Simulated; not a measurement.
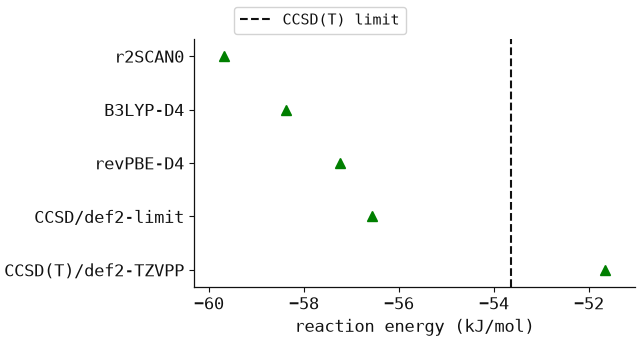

Electronic reaction energy of CH₆ClGaSi (ClC[SiH2][GaH2]) + H₂S (S) → GaSiH₅S (S[SiH2][GaH2]) + CH₃Cl (CCl) (SMILES in brackets) at several levels (functionals in def2-TZVPP unless a basis is named), isolated molecules at PBE0-D4 triple-zeta geometries, minima by their frequencies, no zero-point or thermal terms. The line is frozen-core CCSD(T) at the basis limit (MP2 extrapolated from triple and quadruple zeta, plus CCSD(T) less MP2 in a smaller set). No dispersion term is added to r2SCAN0. The distance of CCSD(T)/def2-TZVPP to the limit includes basis error.

**What range do the values span, the line included?**

From −59.7 kJ/mol (r2SCAN0) to −51.7 kJ/mol (CCSD(T)/def2-TZVPP).

**Give the values.**

```tsv
level	kJ/mol	less CCSD(T) limit
r2SCAN0	−59.7	−6.0
B3LYP-D4	−58.4	−4.7
revPBE-D4	−57.2	−3.6
CCSD/def2-limit	−56.6	−2.9
CCSD(T)/def2-TZVPP	−51.7	2.0
CCSD(T) limit	−53.6	0.0
```

Note: no scalar relativity up to krypton; outer-core shells are correlated without core-valence functions, which makes the correlated values less sure; one conformer of each flexible molecule.
